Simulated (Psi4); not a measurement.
# Energy and gradient calculation of PH3O4

PH3O4, SMILES O=P(O)(O)O, computed with PBE/def2-SVP, RKS (Psi4 1.11).

The geometry comes from this level: PBE0-D4/def2-TZVP.

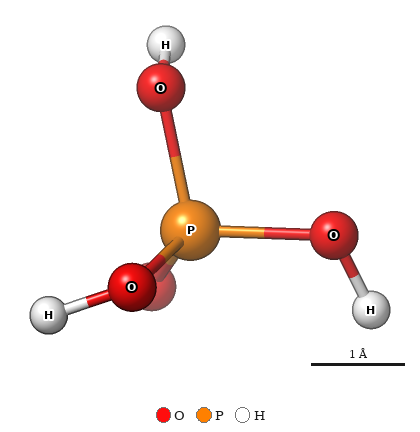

Figure 1. The structure (ball-and-stick view, seen at a tilt). Bond lengths as drawn: H–O 0.96 Å and O–P 1.46 to 1.58 Å.

**Summary**

```json
{"quantity": "outcome", "value": "converged"}
{"quantity": "total energy", "value": "−643.335174 hartree"}
{"quantity": "basis functions", "value": "89"}
{"quantity": "largest force", "value": "2.415 eV/Å"}
{"quantity": "HOMO", "value": "−6.65 eV"}
{"quantity": "LUMO", "value": "0.01 eV"}
{"quantity": "dipole moment", "value": "0.14 D"}
{"quantity": "hardware", "value": "1 thread of AMD EPYC (Zen 5), 24 GiB of memory available, shared host"}
{"quantity": "wall time", "value": "5.7 s"}
{"quantity": "peak memory", "value": "0.6 GiB"}
```

**Input file (calc.py)**
```python
import psi4

psi4.set_memory(1600000000)
psi4.set_num_threads(1)
psi4.set_output_file('psi4.out', False)

molecule = psi4.geometry("""
0 1
O     -1.271500     0.446400     0.873000
P     -0.114800     0.040000     0.079100
O      1.241300    -0.151600     0.874100
O      0.314200     1.029700    -1.080300
O     -0.249400    -1.338000    -0.689400
H      1.312600     0.470000     1.605800
H     -0.448700     1.471000    -1.468000
H     -0.783700    -1.967500    -0.194200
units angstrom
symmetry c1
""")

psi4.set_options({
    'basis': 'def2-SVP',
    'scf_type': 'df',
    'guess': 'gwh',
})

E = psi4.gradient("pbe", molecule=molecule)
print('gradient / Eh bohr^-1')
print(E.np.round(6))
for k, v in sorted(psi4.core.scalar_variables().items()):
    print(f'{k:45s} {v:18.10f}')
```

Launched with:
```bash
python calc.py
```

**Output**
```
Psi4 1.11 release

gradient() will perform analytic gradient computation.

   => Loading Basis Set <=

    Name: DEF2-SVP
    Role: ORBITAL
    Keyword: BASIS

         ---------------------------------------------------------
                                   SCF
                              RKS Reference
                        1 Threads,   1525 MiB Core
         ---------------------------------------------------------

  ==> Geometry <==

    Molecular point group: c1
    Full point group: C1

    Geometry (in Angstrom), charge = 0, multiplicity = 1:

       Center              X                  Y                   Z               Mass
    ------------   -----------------  -----------------  -----------------  -----------------
         O           -1.241681375447     0.436231155974     0.852263497175    15.994914619570
         P           -0.084981375447     0.029831155974     0.058363497175    30.973761998420
         O            1.271118624553    -0.161768844026     0.853363497175    15.994914619570
         O            0.344018624553     1.019531155974    -1.101036502825    15.994914619570
         O           -0.219581375447    -1.348168844026    -0.710136502825    15.994914619570
         H            1.342418624553     0.459831155974     1.585063497175     1.007825032230
         H           -0.418881375447     1.460831155974    -1.488736502825     1.007825032230
         H           -0.753881375447    -1.977668844026    -0.214936502825     1.007825032230

  Running in c1 symmetry.

  Rotational constants: A =      0.15209  B =      0.15097  C =      0.15094 [cm^-1]
  Rotational constants: A =   4559.58031  B =   4526.10948  C =   4525.04817 [MHz]
  Nuclear repulsion =  282.030230564181409

  Charge       = 0
  Multiplicity = 1
  Electrons    = 50
  Nalpha       = 25
  Nbeta        = 25

  ==> Algorithm <==

  SCF Algorithm Type is DF.
  DIIS enabled.
  MOM disabled.
  Fractional occupation disabled.
  Guess Type is GWH.
  Energy threshold   = 1.00e-08
  Density threshold  = 1.00e-08
  Integral threshold = 1.00e-12

  ==> Primary Basis <==

  Basis Set: DEF2-SVP
    Blend: DEF2-SVP
    Number of shells: 41
    Number of basis functions: 89
    Number of Cartesian functions: 94
    Spherical Harmonics?: true
    Max angular momentum: 2

  ==> DFT Potential <==

   => LibXC <=

    Version 7.1.2

   => Composite Functional: PBE <=

    PBE GGA Exchange-Correlation Functional

    Deriv               =              1
    GGA                 =           TRUE
    Meta                =          FALSE

    Exchange Hybrid     =          FALSE
    MP2 Hybrid          =          FALSE

   => Exchange Functionals <=

    1.0000     XC_GGA_X_PBE

   => Correlation Functionals <=

    1.0000     XC_GGA_C_PBE

   => LibXC Density Thresholds  <==

    XC_GGA_C_PBE:  1.00E-12
    XC_GGA_X_PBE:  1.00E-15

   => Molecular Quadrature <=

    Radial Scheme          =       TREUTLER
    Pruning Scheme         =           NONE
    Nuclear Scheme         =       TREUTLER

    Blocking Scheme        =         OCTREE
    BS radius alpha        =              1
    Pruning alpha          =              1
    Radial Points          =             75
    Spherical Points       =            302
    Total Points           =         171960
    Total Blocks           =           1355
    Max Points             =            256
    Max Functions          =             87
    Weights Tolerance      =       1.00E-15

   => Loading Basis Set <=

    Name: (DEF2-SVP AUX)
    Role: JKFIT
    Keyword: DF_BASIS_SCF

  ==> Integral Setup <==

  DFHelper Memory: AOs need 0.032 GiB; user supplied 0.769 GiB.
  SCF_SUBTYPE=INCORE selected. In-core MEM_DF algorithm will be used.
  Using in-core AOs.

  ==> MemDFJK: Density-Fitted J/K Matrices <==

    J tasked:                   Yes
    K tasked:                    No
    wK tasked:                   No
    Memory [MiB]:               787
    Algorithm:                 Core
    Schwarz Cutoff:           1E-12
    Mask sparsity (%):       0.2525
    Fitting Condition:        1E-10

   => Auxiliary Basis Set <=

  Basis Set: (DEF2-SVP AUX)
    Blend: DEF2-UNIVERSAL-JKFIT
    Number of shells: 156
    Number of basis functions: 490
    Number of Cartesian functions: 587
    Spherical Harmonics?: true
    Max angular momentum: 4

  Cached 100.0% of DFT collocation blocks in 0.349 [GiB].

  Minimum eigenvalue in the overlap matrix is 1.1841024797E-02.
  Reciprocal condition number of the overlap matrix is 2.7049519979E-03.
    Using symmetric orthogonalization.

  ==> Pre-Iterations <==

  SCF Guess: Generalized Wolfsberg-Helmholtz applied to core Hamiltonian.

   -------------------------------------------------------
    Irrep   Nso     Nmo     Nalpha   Nbeta   Ndocc  Nsocc
   -------------------------------------------------------
     A         89      89      25      25      25       0
   -------------------------------------------------------
    Total      89      89      25      25      25       0
   -------------------------------------------------------

  ==> Iterations <==

                           Total Energy        Delta E     RMS |[F,P]|

   @DF-RKS iter   1:  -638.28828222328298   -6.38288e+02   7.05966e-02 ADIIS/DIIS
   @DF-RKS iter   2:  -641.61920106829746   -3.33092e+00   2.32303e-02 ADIIS/DIIS
   @DF-RKS iter   3:  -639.66651683340945    1.95268e+00   3.28000e-02 ADIIS/DIIS
   @DF-RKS iter   4:  -643.16670385864904   -3.50019e+00   7.20103e-03 ADIIS/DIIS
   @DF-RKS iter   5:  -643.18013398142182   -1.34301e-02   7.18993e-03 ADIIS/DIIS
   @DF-RKS iter   6:  -643.33485766446802   -1.54724e-01   3.00815e-04 ADIIS/DIIS
   @DF-RKS iter   7:  -643.33511846623355   -2.60802e-04   1.36018e-04 ADIIS/DIIS
   @DF-RKS iter   8:  -643.33515968258780   -4.12164e-05   7.14244e-05 DIIS
   @DF-RKS iter   9:  -643.33517400467622   -1.43221e-05   1.21049e-05 DIIS
   @DF-RKS iter  10:  -643.33517445384518   -4.49169e-07   3.16307e-06 DIIS
   @DF-RKS iter  11:  -643.33517448307828   -2.92331e-08   5.38159e-07 DIIS
   @DF-RKS iter  12:  -643.33517448403188   -9.53605e-10   9.39638e-08 DIIS
   @DF-RKS iter  13:  -643.33517448406224   -3.03544e-11   1.09618e-08 DIIS
   @DF-RKS iter  14:  -643.33517448406428   -2.04636e-12   7.92764e-09 DIIS
  Energy and wave function converged.

  ==> Post-Iterations <==

   Electrons on quadrature grid:
      Ntotal   =   49.9999950148 ; deviation = -4.985e-06

    Orbital Energies [Eh]
    ---------------------

    Doubly Occupied:

       1A    -76.432457     2A    -18.789254     3A    -18.789139
       4A    -18.789135     5A    -18.708427     6A     -6.428123
       7A     -4.650261     8A     -4.650258     9A     -4.648944
      10A     -1.008375    11A     -0.940836    12A     -0.940803
      13A     -0.862188    14A     -0.601992    15A     -0.504189
      16A     -0.504081    17A     -0.409224    18A     -0.375215
      19A     -0.375174    20A     -0.323181    21A     -0.323105
      22A     -0.310792    23A     -0.285635    24A     -0.244509
      25A     -0.244485

    Virtual:

      26A      0.000243    27A      0.042095    28A      0.042112
      29A      0.112872    30A      0.134008    31A      0.134069
      32A      0.183368    33A      0.299227    34A      0.462345
      35A      0.462586    36A      0.483550    37A      0.505712
      38A      0.505791    39A      0.551366    40A      0.601116
      41A      0.601278    42A      0.799219    43A      0.799332
      44A      0.806580    45A      0.872810    46A      0.872979
      47A      0.908200    48A      0.948324    49A      0.948404
      50A      0.948757    51A      1.023870    52A      1.024126
      53A      1.108620    54A      1.108970    55A      1.118953
      56A      1.190641    57A      1.299013    58A      1.299049
      59A      1.300540    60A      1.371270    61A      1.371381
      62A      1.380475    63A      1.496546    64A      1.629536
      65A      1.630008    66A      1.674794    67A      2.113509
      68A      2.113678    69A      2.121816    70A      2.516598
      71A      2.543341    72A      2.543579    73A      2.594147
      74A      2.594434    75A      2.749877    76A      2.750074
      77A      2.779181    78A      2.818933    79A      2.819045
      80A      2.829388    81A      2.918141    82A      2.918406
      83A      2.980906    84A      3.122807    85A      3.122953
      86A      3.296291    87A      3.572821    88A      3.573046
      89A      3.574737

    Final Occupation by Irrep:
              A
    DOCC [    25 ]
    NA   [    25 ]
    NB   [    25 ]

  @DF-RKS Final Energy:  -643.33517448406428

   => Energetics <=

    Nuclear Repulsion Energy =            282.0302305641814087
    One-Electron Energy =               -1448.8538537765343790
    Two-Electron Energy =                 581.9819127904449942
    DFT Exchange-Correlation Energy =     -58.4934640621563702
    Empirical Dispersion Energy =           0.0000000000000000
    VV10 Nonlocal Energy =                  0.0000000000000000
    Total Energy =                       -643.3351744840642823

Computation Completed

Properties will be evaluated at   0.000000,   0.000000,   0.000000 [a0]

Properties computed using the SCF density matrix

 Multipole Moments:

 ------------------------------------------------------------------------------------
     Multipole            Electronic (a.u.)      Nuclear  (a.u.)        Total (a.u.)
 ------------------------------------------------------------------------------------

 L = 1.  Multiply by 2.5417464519 to convert [e a0] to [Debye]
 Dipole X            :         -0.1943957            0.2379755            0.0435799
 Dipole Y            :          0.0674935           -0.0811490           -0.0136555
 Dipole Z            :          0.1341506           -0.1653985           -0.0312479
 Magnitude           :                                                    0.0553363

 ------------------------------------------------------------------------------------

	total time  =          4 seconds =       0.07 minutes

         ------------------------------------------------------------
                                   SCF GRAD
         ------------------------------------------------------------

  ==> Geometry <==

    Molecular point group: c1
    Full point group: C1

    Geometry (in Angstrom), charge = 0, multiplicity = 1:

       Center              X                  Y                   Z               Mass
    ------------   -----------------  -----------------  -----------------  -----------------
         O           -1.241681375447     0.436231155974     0.852263497175    15.994914619570
         P           -0.084981375447     0.029831155974     0.058363497175    30.973761998420
         O            1.271118624553    -0.161768844026     0.853363497175    15.994914619570
         O            0.344018624553     1.019531155974    -1.101036502825    15.994914619570
         O           -0.219581375447    -1.348168844026    -0.710136502825    15.994914619570
         H            1.342418624553     0.459831155974     1.585063497175     1.007825032230
         H           -0.418881375447     1.460831155974    -1.488736502825     1.007825032230
         H           -0.753881375447    -1.977668844026    -0.214936502825     1.007825032230

  Nuclear repulsion =  282.030230564181409

  ==> Basis Set <==

  Basis Set: DEF2-SVP
    Blend: DEF2-SVP
    Number of shells: 41
    Number of basis functions: 89
    Number of Cartesian functions: 94
    Spherical Harmonics?: true
    Max angular momentum: 2

  ==> DFJKGrad: Density-Fitted SCF Gradients <==

    Gradient:                    1
    J tasked:                  Yes
    K tasked:                   No
    wK tasked:                  No
    Integrals threads:           1
    Memory [MiB]:             1144
    Schwarz Cutoff:          1E-12
    Fitting Condition:       1E-10

   => Auxiliary Basis Set <=

  Basis Set: (DEF2-SVP AUX)
    Blend: DEF2-UNIVERSAL-JKFIT
    Number of shells: 156
    Number of basis functions: 490
    Number of Cartesian functions: 587
    Spherical Harmonics?: true
    Max angular momentum: 4

  ==> DFT Potential <==

   => LibXC <=

    Version 7.1.2

   => Composite Functional: PBE <=

    PBE GGA Exchange-Correlation Functional

    Deriv               =              1
    GGA                 =           TRUE
    Meta                =          FALSE

    Exchange Hybrid     =          FALSE
    MP2 Hybrid          =          FALSE

   => Exchange Functionals <=

    1.0000     XC_GGA_X_PBE

   => Correlation Functionals <=

    1.0000     XC_GGA_C_PBE

   => LibXC Density Thresholds  <==

    XC_GGA_C_PBE:  1.00E-12
    XC_GGA_X_PBE:  1.00E-15

   => Molecular Quadrature <=

    Radial Scheme          =       TREUTLER
    Pruning Scheme         =           NONE
    Nuclear Scheme         =       TREUTLER

    Blocking Scheme        =         OCTREE
    BS radius alpha        =              1
    Pruning alpha          =              1
    Radial Points          =             75
    Spherical Points       =            302
    Total Points           =         171960
    Total Blocks           =           1355
    Max Points             =            256
    Max Functions          =             87
    Weights Tolerance      =       1.00E-15

  -Total Gradient:
     Atom            X                  Y                   Z
    ------   -----------------  -----------------  -----------------
       1        0.037186382084    -0.013062418888    -0.025529022211
       2        0.000522096024    -0.000211873075    -0.000398562368
       3       -0.027556643226     0.012936129534    -0.004965456643
       4       -0.020437473837    -0.013356884007     0.018924729505
       5       -0.005921260287     0.019337772716     0.023062496611
       6       -0.000562988303    -0.008335927166    -0.009228679900
       7        0.010075465376    -0.005272116648     0.004776100790
       8        0.006776066773     0.007821199485    -0.006805972628

	total time  =          1 seconds =       0.02 minutes
```

**Standard output**
```
gradient / Eh bohr^-1
[[ 0.037186 -0.013062 -0.025529]
 [ 0.000522 -0.000212 -0.000399]
 [-0.027557  0.012936 -0.004965]
 [-0.020437 -0.013357  0.018925]
 [-0.005921  0.019338  0.023062]
 [-0.000563 -0.008336 -0.009229]
 [ 0.010075 -0.005272  0.004776]
 [ 0.006776  0.007821 -0.006806]]
CURRENT ENERGY                                   -643.3351744841
CURRENT REFERENCE ENERGY                         -643.3351744841
DD SOLVATION ENERGY                                 0.0000000000
DFT FUNCTIONAL TOTAL ENERGY                      -643.3351744841
DFT TOTAL ENERGY                                 -643.3351744841
DFT VV10 ENERGY                                     0.0000000000
DFT XC ENERGY                                     -58.4934640622
GRID ELECTRONS ALPHA                               24.9999975074
GRID ELECTRONS BETA                                24.9999975074
GRID ELECTRONS TOTAL                               49.9999950148
NUCLEAR REPULSION ENERGY                          282.0302305642
ONE-ELECTRON ENERGY                             -1448.8538537765
PCM POLARIZATION ENERGY                             0.0000000000
PE ENERGY                                           0.0000000000
SCF ITERATION ENERGY                             -643.3351744841
SCF ITERATIONS                                     14.0000000000
SCF TOTAL ENERGY                                 -643.3351744841
TWO-ELECTRON ENERGY                               581.9819127904
XC GRID RADIAL POINTS                              75.0000000000
XC GRID SPHERICAL POINTS                          302.0000000000
XC GRID TOTAL POINTS                           171960.0000000000
```

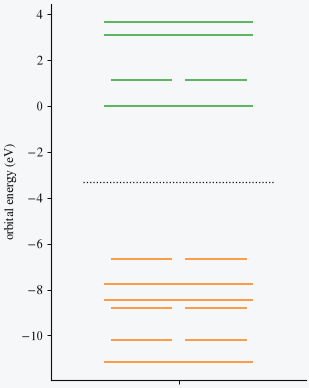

Figure 2. Orbital energies near the frontier; the dotted line parts filled from empty levels, and levels within 0.02 eV of each other stand side by side. Highest filled −6.65 eV, lowest empty 0.01 eV, 6.66 eV apart.
